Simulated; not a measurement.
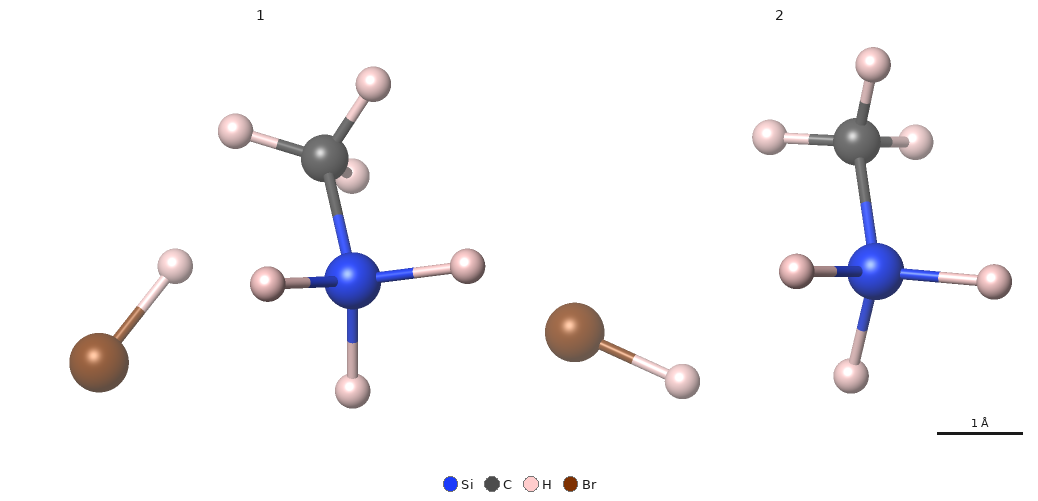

Two geometries of CH7BrSi, drawn at one scale. One is the start of a relaxation, the other its converged end. Style: ball-and-stick. Shown at a tilt.

Theory: RKS PBE0-D4/def2-SVP. (no spin polarisation; force threshold 0.03 eV/Å; at most 50 steps)

**Which one is relaxed?**

Structure 2 is the relaxed one. The run was meant to prepare an end point of a later path (reaction) calculation, from a guessed geometry; whether the relaxed structure still is that end point isn't judged here. Over 29 accepted moves (33 points after the start) the energy falls by 22.2 kJ/mol. Largest force component: 1.4 eV/Å at the start, 0.0071 eV/Å at the end. The line search rejected the trial steps at points 7, 10, 16, 23 of the run, counted from 0. The forces were under the threshold at step 11 (counted from 0), but the run went on from there. An H atom moves most after the best rigid fit: 1.43 Å. By element the largest moves are H 1.43 Å, Br 0.66 Å, C 0.25 Å, Si 0.14 Å. Some distances before and after: Br–Si 3.518 → 4.016 Å, Br–H 1.498 → 1.426 Å, H–Si 1.491 → 1.503 Å, C–Si 1.880 → 1.876 Å. Bond angles that change, for instance: Si–C–H 113.6° → 110.4°, C–Si–H 108.7° → 111.7°, H–C–H 105.7° → 108.2°. Among other motions, groups turn about C–Si by about 35°.

A run of the PBE0-D4/def2-SVP relaxation behind this (10 atoms in its input) took 74 s of wall time on 2 threads of Arm Neoverse V1, with a peak memory of 0.21 GiB. Command: `dft run input.yaml --threads 2 --pin off --max-ram 3072MiB --backend cpu --events-out ev --progress --plain --runs-dir out`. The host was shared, and the program was a development build.
